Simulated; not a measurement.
**CH$_{6}$NOSi (charge +1): geometry relaxation (part 1 of 2)**

CH$_{6}$NOSi, charge +1, computed with RKS PBE0/6-31G*.

It belongs to a series of runs on one base structure; here: end point B relaxed. Figures and captions count atoms from 1; the log counts them from 0 in places.

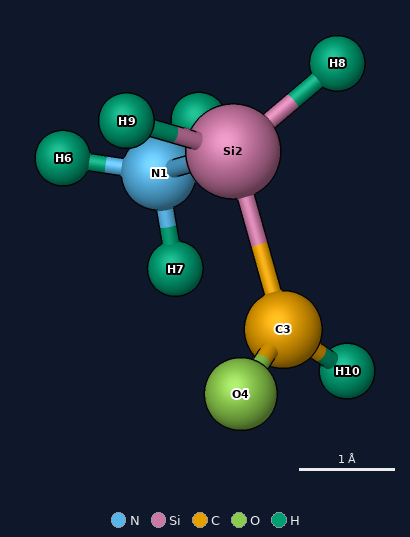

Fig. 1: The starting structure (ball-and-stick view, seen at an oblique angle; atoms are numbered from 1 in the order of the input). Bond lengths as drawn: C–H 1.10 Å, C–O 1.21 Å, C–Si 1.95 Å, H–N 1.02 to 1.05 Å, H–Si 1.45 Å and N–Si 1.90 Å.

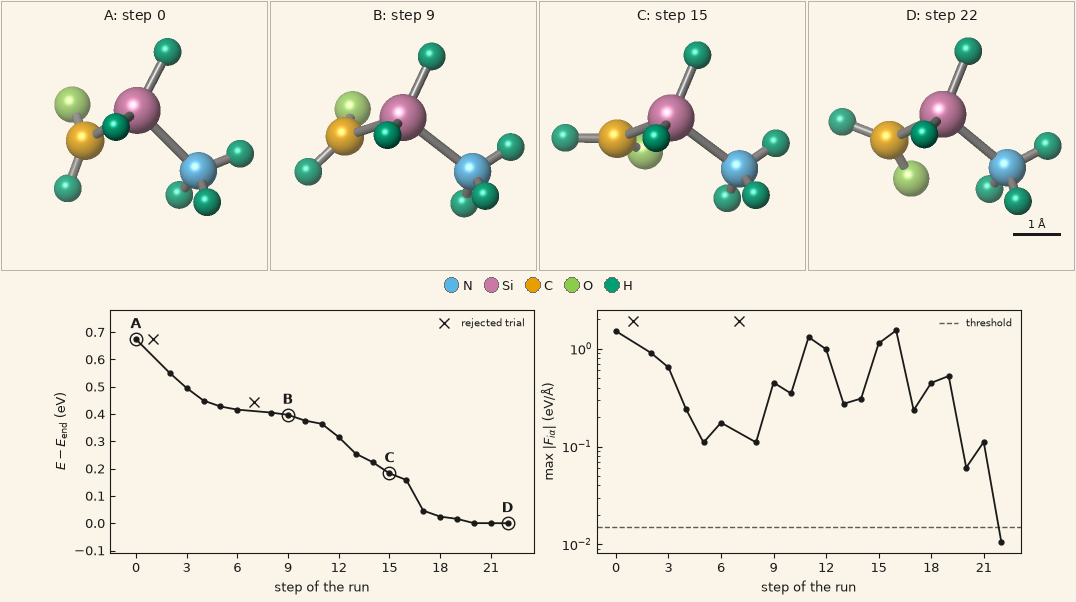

Fig. 2: Frames of the relaxation (ball-and-stick view, seen at a tilt) above the curves, on which the letters mark them (the first geometry is step 0 here and step 1 in the log).

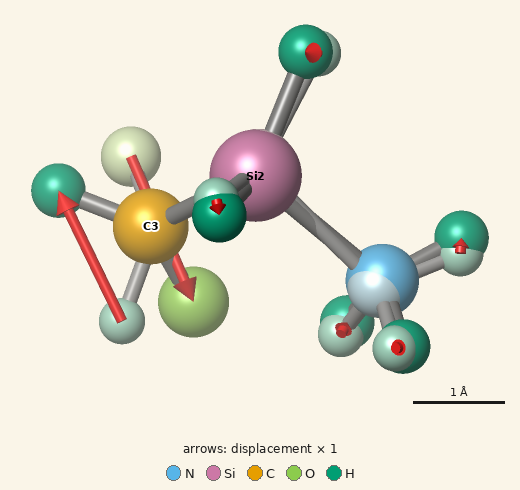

Fig. 3: Start (faint) and end (solid) with the displacements as red arrows, at true length (ball-and-stick view, seen at a tilt). The two geometries are laid on each other by the best rigid fit. After 22 geometry steps the energy has fallen by 0.674 eV. The largest force component goes from 1.5 to 0.011 eV/Å. The line search rejected the trial steps at points 1, 7 (counted from 0) and went back. The atom that moves furthest after the best rigid fit is O4 (1.75 Å). Largest moves by element: O 1.75 Å, H 1.60 Å, N 0.11 Å, Si 0.10 Å, C 0.07 Å. Among the contacts that change: Si2–H8 1.452 → 1.475 Å, N1–Si2 1.905 → 1.887 Å, C3–O4 1.206 → 1.214 Å, C3–H10 1.099 → 1.103 Å. Among the angles that change: H8–Si2–H9 122.2° → 116.1°, N1–Si2–C3 90.8° → 93.2°. (Atoms are counted from 1 in the order of the input.)

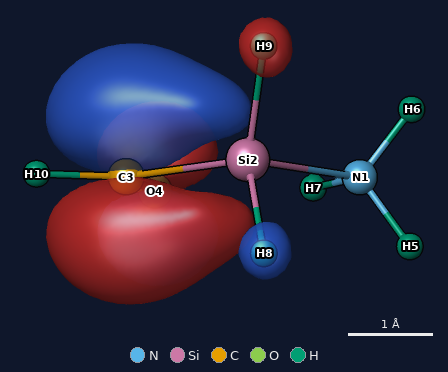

Fig. 4: One frontier orbital at ±0.15 Å⁻³ᐟ² (red and blue are the two phases), seen from the side. The LUMO, at −6.60 eV. It lies mainly on C3 (45 %), O4 (35 %) and Si2 (15 %); π-antibonding (π*) across C3–O4.

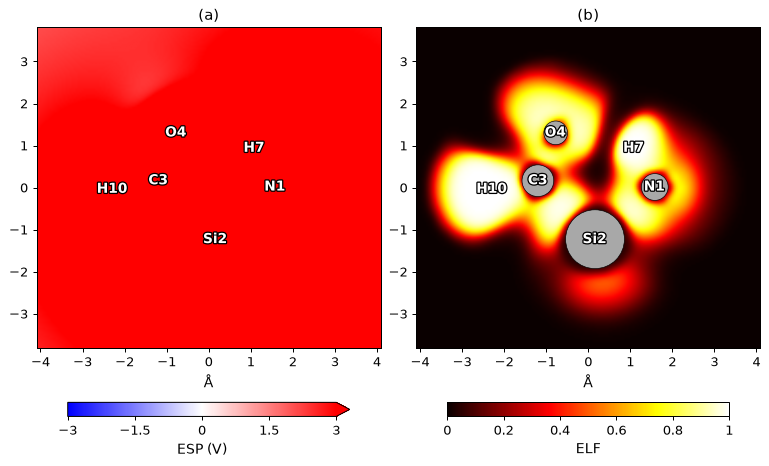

Fig. 5: (a) electrostatic potential; (b) electron localisation function on the plane of atoms Si2, C3 and O4. Grey discs, where drawn, cover atomic cores. Atoms in the plane: N, Si, C, O and H. C–O (1.21 Å): the ELF peaks at about 0.85 between the atoms (a double or triple bond). Si–N (1.89 Å): the ELF peaks at about 0.95 between the atoms, which marks a polar covalent bond. C–H (1.10 Å): the ELF climbs to about 1 towards the hydrogen (a covalent bond by its length). The potential has no marked negative region in this plane.

The input and output of the run follow.

Input file:
```yaml
crystal:
  periodic: [false, false, false]
  atoms:
    - { symbol: "N", position_ang: [-0.92243, 0.77063, 0.33168] }
    - { symbol: Si, position_ang: [0.00888, -0.88451, 0.47522] }
    - { symbol: C, position_ang: [1.28689, -0.31327, -0.87772] }
    - { symbol: O, position_ang: [1.36181, -0.98296, -1.87831] }
    - { symbol: H, position_ang: [-0.93705, 1.34333, 1.17799] }
    - { symbol: H, position_ang: [-1.88635, 0.70598, -0.0024] }
    - { symbol: H, position_ang: [-0.37699, 1.29491, -0.39373] }
    - { symbol: H, position_ang: [0.52889, -0.88249, 1.83112] }
    - { symbol: H, position_ang: [-0.9527, -1.87143, 0.01664] }
    - { symbol: H, position_ang: [1.91998, 0.57672, -0.75389] }
total_charge: 1
basis:
  gaussian: { orbitals: "6-31G*" }
hamiltonian:
  xc: pbe0
relax:
  f_tol: 0.015
  max_steps: 40
output:
  orbitals: {}
```

Run as:
```bash
dft run input.yaml --threads 1 --pin off --max-ram 2048MiB --backend cpu --events-out ev --progress --plain --runs-dir out
```

Output:
```
The last accepted step is kept in [file] (removed where the run ends without a failure and the disk answers)
Engine: dft, x86_64-unknown-linux-gnu
Functional definition: PBE0
  parameter a = 0.25
  parameter kappa = 0.804
  parameter beta = 0.06672455060314922
  exchange = (1 - a)*pbe_x(kappa = kappa, mu = beta*pi^2/3) + a*exact_x
  correlation = pbe_c(beta = beta)
838 factors; integrals over basis functions are off by at most 6.0e-4 eV
mean field evaluation 1: about -12521.2195 eV, gradient 7.7e1 eV
mean field evaluation 2: about -12469.8779 eV, gradient 1.5e2 eV
mean field evaluation 4: about -12532.3999 eV, gradient 8.8e0 eV
mean field evaluation 8: about -12532.6346 eV, gradient 3.7e-1 eV
mean field evaluation 16: about -12532.6349 eV, gradient 3.8e-5 eV
mean field -12532.63486379 eV, -460.5658363193 hartree, gradient 3.8e-5 eV, S^2 0.000000; 0 other end points of the search recorded, 0 dependent functions left out
the calculation of the forces begins
reference -12532.63488460 eV, -460.5658370840 hartree; 20, 20 occupied and 56, 56 virtual orbitals, 838 factors
relax step   1: F+E_penalty+E_count = -12532.63486379 eV  Δ(F+E_penalty+E_count) = +0.000e0 eV  max|allowed force component| = 1.512e0 eV/Å  Δτ_max = 0.0000 Å  (26 SCF iters, accepted)
these checks for a lower state are left out or cut short: starts, cluster_reference, orbital_swaps, neighbouring_geometries, increment
838 factors; integrals over basis functions are off by at most 6.6e-4 eV
mean field -12532.63397344 eV, -460.5658035995 hartree, gradient 2.5e-5 eV, S^2 0.000000; 0 other end points of the search recorded, 0 dependent functions left out
[... from here on the field's lines of each further geometry are left out, up to the last ...]
relax step   2: F+E_penalty+E_count = -12532.63397344 eV  Δ(F+E_penalty+E_count) = +8.904e-4 eV  max|allowed force component| = 1.925e0 eV/Å  Δτ_max = 0.1968 Å  (29 SCF iters, rejected (line search))
relax step   3: F+E_penalty+E_count = -12532.75853393 eV  Δ(F+E_penalty+E_count) = -1.237e-1 eV  max|allowed force component| = 9.066e-1 eV/Å  Δτ_max = 0.0959 Å  (31 SCF iters, accepted)
relax step   4: F+E_penalty+E_count = -12532.81353459 eV  Δ(F+E_penalty+E_count) = -5.500e-2 eV  max|allowed force component| = 6.433e-1 eV/Å  Δτ_max = 0.1000 Å  (31 SCF iters, accepted)
relax step   5: F+E_penalty+E_count = -12532.85960677 eV  Δ(F+E_penalty+E_count) = -4.607e-2 eV  max|allowed force component| = 2.415e-1 eV/Å  Δτ_max = 0.1500 Å  (31 SCF iters, accepted)
relax step   6: F+E_penalty+E_count = -12532.88125497 eV  Δ(F+E_penalty+E_count) = -2.165e-2 eV  max|allowed force component| = 1.100e-1 eV/Å  Δτ_max = 0.2000 Å  (31 SCF iters, accepted)
relax step   7: F+E_penalty+E_count = -12532.89282272 eV  Δ(F+E_penalty+E_count) = -1.157e-2 eV  max|allowed force component| = 1.753e-1 eV/Å  Δτ_max = 0.1524 Å  (31 SCF iters, accepted)
relax step   8: F+E_penalty+E_count = -12532.86452456 eV  Δ(F+E_penalty+E_count) = +2.830e-2 eV  max|allowed force component| = 1.939e0 eV/Å  Δτ_max = 0.1938 Å  (36 SCF iters, rejected (line search))
relax step   9: F+E_penalty+E_count = -12532.90350483 eV  Δ(F+E_penalty+E_count) = -1.068e-2 eV  max|allowed force component| = 1.103e-1 eV/Å  Δτ_max = 0.0968 Å  (30 SCF iters, accepted)
relax step  10: F+E_penalty+E_count = -12532.91182478 eV  Δ(F+E_penalty+E_count) = -8.320e-3 eV  max|allowed force component| = 4.504e-1 eV/Å  Δτ_max = 0.0976 Å  (30 SCF iters, accepted)
relax step  11: F+E_penalty+E_count = -12532.93293952 eV  Δ(F+E_penalty+E_count) = -2.111e-2 eV  max|allowed force component| = 3.484e-1 eV/Å  Δτ_max = 0.1364 Å  (29 SCF iters, accepted)
relax step  12: F+E_penalty+E_count = -12532.94477066 eV  Δ(F+E_penalty+E_count) = -1.183e-2 eV  max|allowed force component| = 1.313e0 eV/Å  Δτ_max = 0.1951 Å  (30 SCF iters, accepted)
relax step  13: F+E_penalty+E_count = -12532.99330394 eV  Δ(F+E_penalty+E_count) = -4.853e-2 eV  max|allowed force component| = 9.874e-1 eV/Å  Δτ_max = 0.1999 Å  (29 SCF iters, accepted)
relax step  14: F+E_penalty+E_count = -12533.05382354 eV  Δ(F+E_penalty+E_count) = -6.052e-2 eV  max|allowed force component| = 2.734e-1 eV/Å  Δτ_max = 0.2000 Å  (31 SCF iters, accepted)
relax step  15: F+E_penalty+E_count = -12533.08492843 eV  Δ(F+E_penalty+E_count) = -3.110e-2 eV  max|allowed force component| = 3.095e-1 eV/Å  Δτ_max = 0.1156 Å  (31 SCF iters, accepted)
relax step  16: F+E_penalty+E_count = -12533.12601682 eV  Δ(F+E_penalty+E_count) = -4.109e-2 eV  max|allowed force component| = 1.132e0 eV/Å  Δτ_max = 0.1951 Å  (31 SCF iters, accepted)
relax step  17: F+E_penalty+E_count = -12533.15041658 eV  Δ(F+E_penalty+E_count) = -2.440e-2 eV  max|allowed force component| = 1.537e0 eV/Å  Δτ_max = 0.1958 Å  (30 SCF iters, accepted)
relax step  18: F+E_penalty+E_count = -12533.26268400 eV  Δ(F+E_penalty+E_count) = -1.123e-1 eV  max|allowed force component| = 2.350e-1 eV/Å  Δτ_max = 0.1995 Å  (29 SCF iters, accepted)
relax step  19: F+E_penalty+E_count = -12533.28452793 eV  Δ(F+E_penalty+E_count) = -2.184e-2 eV  max|allowed force component| = 4.471e-1 eV/Å  Δτ_max = 0.1956 Å  (28 SCF iters, accepted)
relax step  20: F+E_penalty+E_count = -12533.29292586 eV  Δ(F+E_penalty+E_count) = -8.398e-3 eV  max|allowed force component| = 5.255e-1 eV/Å  Δτ_max = 0.0876 Å  (31 SCF iters, accepted)
relax step  21: F+E_penalty+E_count = -12533.30846942 eV  Δ(F+E_penalty+E_count) = -1.554e-2 eV  max|allowed force component| = 6.090e-2 eV/Å  Δτ_max = 0.0446 Å  (30 SCF iters, accepted)
relax step  22: F+E_penalty+E_count = -12533.30856206 eV  Δ(F+E_penalty+E_count) = -9.264e-5 eV  max|allowed force component| = 1.113e-1 eV/Å  Δτ_max = 0.0166 Å  (29 SCF iters, accepted)
the calculation of the forces begins
reference -12533.30891764 eV, -460.5906073415 hartree; 20, 20 occupied and 56, 56 virtual orbitals, 838 factors
relax step  23: F+E_penalty+E_count = -12533.30889668 eV  Δ(F+E_penalty+E_count) = -3.346e-4 eV  max|allowed force component| = 1.065e-2 eV/Å  Δτ_max = 0.0045 Å  (23 SCF iters, accepted)
838 factors; integrals over basis functions are off by at most 6.3e-4 eV
mean field -12533.30889668 eV, -460.5906065712 hartree, gradient 1.3e-5 eV, S^2 0.000000; 1 other end points of the search recorded, 0 dependent functions left out
the calculation of the forces begins
reference -12533.30891764 eV, -460.5906073415 hartree; 20, 20 occupied and 56, 56 virtual orbitals, 838 factors
Total energy: -12533.30891764 eV, -460.5906073415 hartree
Atom 0 at    -1.038885     0.667779     0.177622 Å, force     0.010022    -0.008996     0.002234 eV/Å
Atom 1 at     0.121446    -0.761493     0.591541 Å, force    -0.000249    -0.002560    -0.003532 eV/Å
Atom 2 at     1.365231    -0.306732    -0.832104 Å, force    -0.007589     0.004079     0.010652 eV/Å
Atom 3 at     1.054933     0.655229    -1.503888 Å, force     0.007010    -0.000735    -0.006516 eV/Å
Atom 4 at    -1.133854     1.367925     0.918459 Å, force    -0.002996     0.004325     0.006553 eV/Å
Atom 5 at    -1.982725     0.385705    -0.101015 Å, force    -0.004402    -0.000516    -0.004910 eV/Å
Atom 6 at    -0.572128     1.118562    -0.642270 Å, force    -0.001390     0.002686    -0.002764 eV/Å
Atom 7 at     0.591086    -0.513125     1.967161 Å, force     0.002521     0.001424    -0.001310 eV/Å
Atom 8 at    -0.667964    -1.990241     0.386791 Å, force     0.000987     0.001128     0.000578 eV/Å
Atom 9 at     2.293791    -0.866698    -1.035695 Å, force    -0.003914    -0.000834    -0.000985 eV/Å
Dipole moment:    -0.653520    -0.003281     0.536628 e Å
```

Trajectory as extended XYZ (Å, eV, eV/Å), 23 frames, from step=1 to step=23:
```
10
Properties=species:S:1:pos:R:3:forces:R:3 step=1 energy=-12532.63486
N    -0.9224    0.7706    0.3317    0.3543   0.6192  -0.5630
Si    0.0089   -0.8845    0.4752    0.7422   0.7020  -0.6257
C     1.2869   -0.3133   -0.8777   -0.1322  -1.5122  -0.0486
O     1.3618   -0.9830   -1.8783    0.0681   0.1759  -0.2320
H    -0.9371    1.3433    1.1780   -0.0027   0.0801   0.1138
H    -1.8863    0.7060   -0.0024   -0.1204  -0.0421  -0.0588
H    -0.3770    1.2949   -0.3937   -0.8126  -0.0527   0.6884
H     0.5289   -0.8825    1.8311   -0.0403  -0.1238   0.5491
H    -0.9527   -1.8714    0.0166   -0.2105  -0.3432  -0.0250
H     1.9200    0.5767   -0.7539    0.1542   0.4969   0.2018
10
Properties=species:S:1:pos:R:3:forces:R:3 step=2 energy=-12532.63397 accepted=F
N    -0.9415    0.8018    0.3403    0.3890   0.3393  -0.4563
Si    0.0459   -0.8447    0.4534    0.6143  -0.3809   0.0881
C     1.4243   -0.4531   -0.8603   -1.3515   0.7131  -1.9254
O     1.3683   -0.9979   -1.9539    0.4287   0.1573   1.5025
H    -0.9796    1.3437    1.2091    0.0374  -0.0630   0.0750
H    -1.9083    0.6951    0.0164   -0.0045  -0.1179  -0.0129
H    -0.4637    1.3986   -0.3593   -0.3636  -0.0252   0.2818
H     0.4851   -0.8847    1.8589   -0.1332   0.0433   0.1167
H    -0.9202   -1.8581    0.0136   -0.0803  -0.0376  -0.0129
H     1.9206    0.5562   -0.7918    0.4637  -0.6284   0.3434
10
Properties=species:S:1:pos:R:3:forces:R:3 step=3 energy=-12532.75853
N    -0.9306    0.7897    0.3329    0.2232   0.3593  -0.3535
Si    0.0345   -0.8622    0.4611    0.4858   0.0724  -0.1659
C     1.3518   -0.3839   -0.8775   -0.4729  -0.3799  -0.9066
O     1.3686   -0.9881   -1.9288    0.1398   0.2063   0.6222
H    -0.9554    1.3436    1.1937    0.0028  -0.0101   0.0723
H    -1.8988    0.6943    0.0117   -0.0315  -0.0727  -0.0072
H    -0.4376    1.3602   -0.3780   -0.4182   0.0086   0.3247
H     0.4981   -0.8831    1.8547   -0.0877  -0.0218   0.1898
H    -0.9354   -1.8688    0.0205   -0.0708  -0.1026   0.0052
H     1.9359    0.5552   -0.7638    0.2296  -0.0594   0.2190
10
Properties=species:S:1:pos:R:3:forces:R:3 step=4 energy=-12532.81353
N    -0.9426    0.7986    0.3314    0.0604   0.3238  -0.1474
Si    0.0495   -0.8442    0.4498    0.3158   0.1023  -0.2055
C     1.3651   -0.3973   -0.8976   -0.1026  -0.1631  -0.6433
O     1.3660   -0.9993   -1.9480    0.0419   0.1779   0.5062
H    -0.9800    1.3233    1.2119   -0.0039  -0.0252   0.0029
H    -1.9128    0.6688    0.0251    0.0104  -0.0416  -0.0090
H    -0.4951    1.4182   -0.3637   -0.2663  -0.0684   0.2242
H     0.4873   -0.8573    1.8531   -0.0314  -0.0126   0.1446
H    -0.9242   -1.8522    0.0206   -0.0713  -0.1108   0.0009
H     2.0178    0.4984   -0.7561    0.0469  -0.1822   0.1262
```

Time and hardware: the PBE0/6-31G* relaxation behind this (10 atoms in its input) took 2.3 min (wall time) on one thread of AMD EPYC (Zen 3), with a peak memory of 0.16 GiB. The host was shared with other jobs. The program was a development build.
